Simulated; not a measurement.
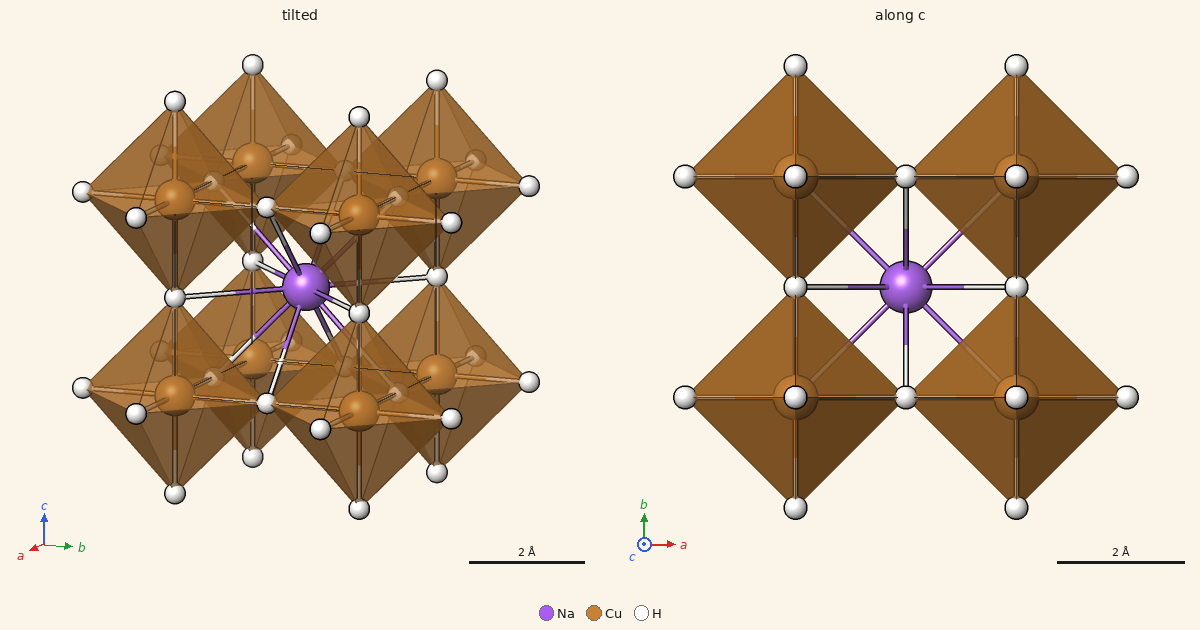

Crystal structure, polyhedral style, seen slightly off an axis and along the c axis. Thin lines show the conventional unit cell, with boundary atoms drawn in all their periodic places. Some atoms of the next cells are drawn as well.

NaCuH3, cubic perovskite, space group Pm-3m (No. 221), a = 3.504 Å, b = 3.504 Å, c = 3.504 Å, α = 90.00°, β = 90.00°, γ = 90.00°. Starting structure: a structure type filled with these elements by a generator (whether the compound takes this form wasn't checked). Earlier steps of the study may have refined or changed the cell and positions. It was run through an electronic-structure code as a DFT input.

This one geometry was computed with an electronic-structure code (DFT, plane waves, PAW) at three levels of theory: LDA, r2SCAN and PBE.

Question: Which level gives the highest pressure at this volume, and what does that say about its equilibrium volume?

Answer: Highest: PBE (0.0 GPa), which points to the largest equilibrium volume. Lowest, with the smallest volume: LDA (-5.5 GPa). Levels within 0.5 GPa of each other can't be told apart.

Question: How does the band gap change with the level of theory?

Answer: All levels give a metal.

Question: Collect the results in a table.

Answer:
| level | cutoff (eV) | k-mesh of the run's cell | gap (eV) | pressure (GPa) |
| --- | --- | --- | --- | --- |
| LDA | 420 | 10×10×10 | metal | -5.5 |
| r2SCAN | 500 | 10×10×10 | metal | -2.5 |
| PBE | 420 | 10×10×10 | metal | 0.0 |

Gaps are taken on the k-mesh, the band path or extra points of each run.

Wall times with 5 atoms in the input: LDA single point, 39 s; PBE single point, 40 s; r2SCAN single point, 48 s. They ran on one thread of Arm Neoverse V2. Launch command: `dft run input.yaml --threads 1 --pin off --max-ram 2048MiB --backend cpu --events-out ev --progress --plain --runs-dir out`. Each time covers all that its run computed. The hosts were shared with other jobs. The program was a development build.
